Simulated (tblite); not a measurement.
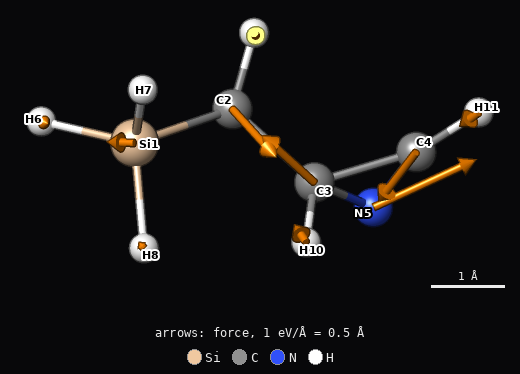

Starting geometry of C₃H₆NSi (multiplicity 2) with the computed forces as orange arrows. The picture is a ball-and-stick view, seen at a tilt.

Method: GFN2-xTB geometry optimisation, gas phase (tblite). 

Is this structure relaxed? If not, where do the atoms go?

It isn't relaxed: the largest force vector, on the N atom, is 3.15 eV/Å. The final displacements follow the starting forces only in part (cosine between the two patterns 0.37). After 46 geometry steps the energy has fallen by 18.1 kcal/mol. The largest moves after the best rigid fit, 0.36 Å, are those of C and H atoms. Largest moves by element: C 0.36 Å, H 0.35 Å, N 0.30 Å, Si 0.11 Å. Some distances before and after: C–N 1.424 → 1.540 Å, C–C 1.515 → 1.425 Å, C–N 1.295 → 1.244 Å, C–H 1.113 → 1.084 Å. Bond angles that change, for instance: Si–C–C 108.0° → 124.2°, N–C–H 152.7° → 144.8°, C–C–N 61.4° → 68.3°.

Run time: the GFN2-xTB geometry optimisation behind this (11 atoms in its input) needed 0.16 s of wall time on one thread of Arm Neoverse V2, with a peak memory of 0.18 GiB. The host was shared, so the time is rough.
